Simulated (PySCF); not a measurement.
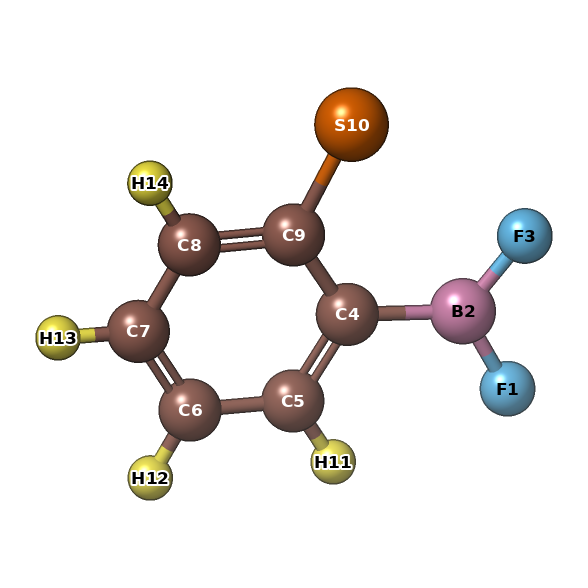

State: neutral, doublet. Computed geometry: GFN2-xTB optimisation. No frequency run is at hand to confirm it as a minimum. Computed with UKS B3LYP, pcH-1 on B C F H S, non-relativistic (PySCF 2.14.0). The run warned: orbitally degenerate or nearly so: second-order g, spin-orbit hyperfine and D do not apply. Fermi-contact and spin-dipolar terms alone, no spin-orbit part.

> Which nucleus has the largest dipolar (anisotropic) hyperfine coupling?

33S at S10: principal values −70.5, −69.8, 140.3 MHz.

List the isotropic and dipolar parts for the nuclei with the largest dipolar parts, one of each equivalent set.

```json
{"atom": "S10", "isotope": "33S", "a_iso (MHz)": "14.8", "dipolar part (MHz)": "−70.5, −69.8, 140.3"}
{"atom": "C6", "isotope": "13C", "a_iso (MHz)": "16.4", "dipolar part (MHz)": "−15.2, −13.9, 29.1"}
{"atom": "C8", "isotope": "13C", "a_iso (MHz)": "14.0", "dipolar part (MHz)": "−13.5, −13.1, 26.6"}
{"atom": "C4", "isotope": "13C", "a_iso (MHz)": "10.8", "dipolar part (MHz)": "−11.4, −10.9, 22.3"}
{"atom": "C7", "isotope": "13C", "a_iso (MHz)": "−15.0", "dipolar part (MHz)": "−11.5, 5.2, 6.3"}
{"atom": "F1", "isotope": "19F", "a_iso (MHz)": "1.3", "dipolar part (MHz)": "−6.6, −4.4, 11.0"}
{"atom": "C9", "isotope": "13C", "a_iso (MHz)": "−24.7", "dipolar part (MHz)": "−10.0, 4.2, 5.8"}
{"atom": "C5", "isotope": "13C", "a_iso (MHz)": "−13.1", "dipolar part (MHz)": "−8.6, 3.8, 4.8"}
```

The geometry is semi-empirical. Around B such bond lengths and angles can be off by a tenth of an ångström or more and by several degrees, and values that hang on the shape move with them.

Timing: the PySCF run behind this (14 atoms in its input) took 93 s (wall time) on one thread of Arm Neoverse V2, with a peak memory of 1.1 GiB. The host was shared with other jobs.
